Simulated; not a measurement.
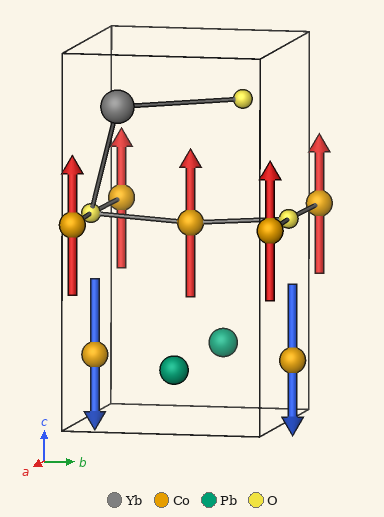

The crystal in a ball-and-stick representation, seen slightly off an axis. Lines trace the edges of the simulation cell. Arrows are the site magnetic moments above 0.25 μB (those induced on non-metal atoms are left out); longer means larger, and red and blue are up and down (without spin-orbit coupling the axis itself is arbitrary).

This is one of several states within 2 meV/atom of each other for YbCo3PbO2. Results below were computed with DFT, PAW plane waves, r2SCAN; the settings were a 500 eV plane-wave basis, Brillouin-zone sampling on a 5×5×3 mesh, Fermi-Dirac smearing of 0.1 eV, collinear spins.

Name the magnetic order and give the moments.

Answer. Ferrimagnetic (within this cell). Site moments: 2 Co +1.6 to +1.9 μB and 1 Co −2.0 μB. The net spin moment of the whole cell is 1.7 μB.

The structure is a stack of two materials, with the atoms shaken; no relaxation was done. It was run through an electronic-structure code as a DFT input.

The run behind this (7 atoms in its input) took 40 min (wall time) on one thread (processor not recorded). The program was a development build.
